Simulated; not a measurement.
# FGeH3O3···HF: what the fields show

```csv
atom,x (Å),y (Å),z (Å)
Ge,0.5736,0.0200,-0.2518
F,-1.1551,1.4971,2.0227
O,1.6791,0.2824,-1.5830
H,1.5891,-0.3695,-2.2922
O,-1.0618,0.5345,-0.5330
H,-1.4296,0.9102,0.2945
F,0.6485,-1.6656,0.1530
O,1.1620,0.9394,1.1590
H,2.0469,0.7124,1.4755
H,-0.2089,1.4262,1.9439
```

The calculation used an electronic-structure code, RKS B3LYP-D4/def2-SVP.

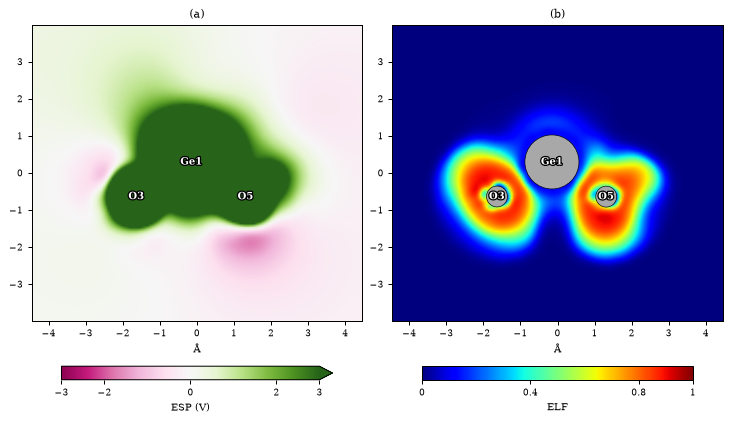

Figure 1. (a) electrostatic potential; (b) ELF on the plane of atoms O3, Ge1 and O5. Grey discs cover the atomic cores in the ELF map.

Q: What do the fields say about this system?

A: Atoms in the plane: Ge and O.
Ge–O (1.74 Å): the ELF peaks at about 0.80 in the valence shell of O, 0.6 Å from its nucleus, and is about 0.35 at the midpoint.
The ELF also peaks beside O5 and O3, away from the bonds: lone-pair regions.
Outside the dense part of the complex the potential is most negative (−1.7 V) near O5.

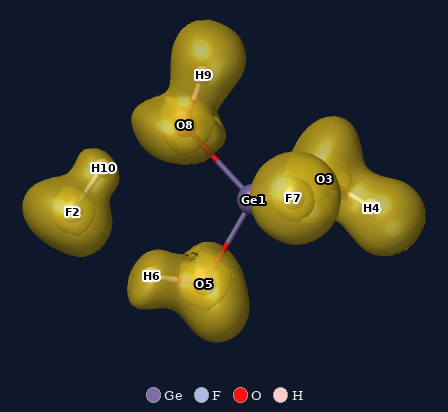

Figure 2. Isosurface of the ELF at 0.75 (yellow), seen at an oblique angle. Core shells and regions of very low density are left out.

Q: Identify the bonds, lone pairs and shells in this picture.

A: The ELF exceeds this value in one region wrapped around F (its valence shell), one joined region spread over several atoms (F, H), in which their bonds and any lone pairs are merged and three joined regions spread over several atoms (H, O), in which their bonds and any lone pairs are merged. Profiles from the grid: O8···H10 (1.65 Å): the ELF dips to about 0.15 between them; a closed-shell contact with the geometry of a hydrogen bond. Ge–F (1.74 Å): the ELF peaks at about 0.85 in the valence shell of F, 0.6 Å from its nucleus, and is about 0.20 at the midpoint.

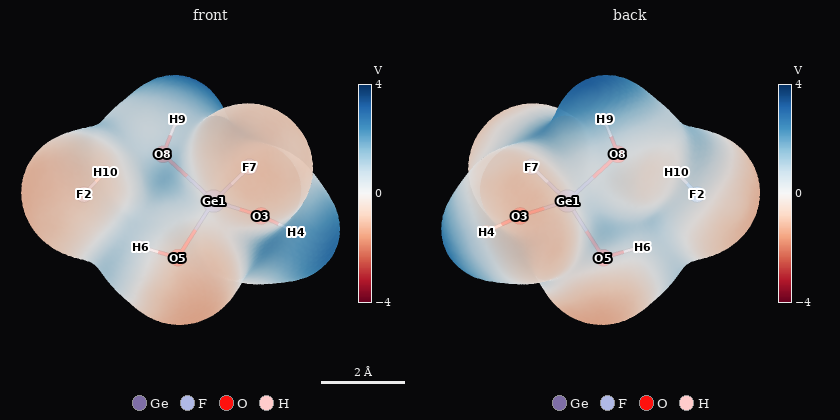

Figure 3. The molecular electrostatic potential painted on the density surface at 0.002 e/bohr³, seen from the front and from behind; red is negative and blue positive.

Q: Which sites attract a positive test charge, and which a negative one?

A: A positive charge is drawn to the negative regions and a negative charge to the positive ones. The most negative region (about −1.3 V) lies over O5, the most positive (about +3.1 V) over H9. O5 is a likely acceptor of a hydrogen bond.

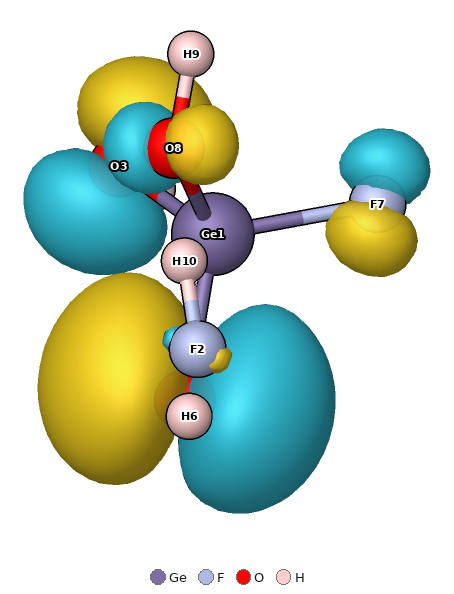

Figure 4. One frontier orbital at ±0.1 Å⁻³ᐟ² (yellow and cyan are the two phases), seen at an oblique angle.

Q: Which orbital is it: HOMO or LUMO?

A: The HOMO, at −9.07 eV. It lies mainly on O5 (about 65 %), O3 (about 15 %) and Ge1 (about 10 %); largely a lone pair of O5.

Time and hardware: a run of the B3LYP-D4/def2-SVP relaxation behind this (10 atoms in its input) took 37 s of wall time on 4 threads of Arm Neoverse V1, with a peak memory of 0.34 GiB. Launch command: `dft run input.yaml --threads 4 --pin off --max-ram 5120MiB --backend cpu --events-out ev --progress --plain --runs-dir out`. The host was shared with other jobs. The program was a development build.
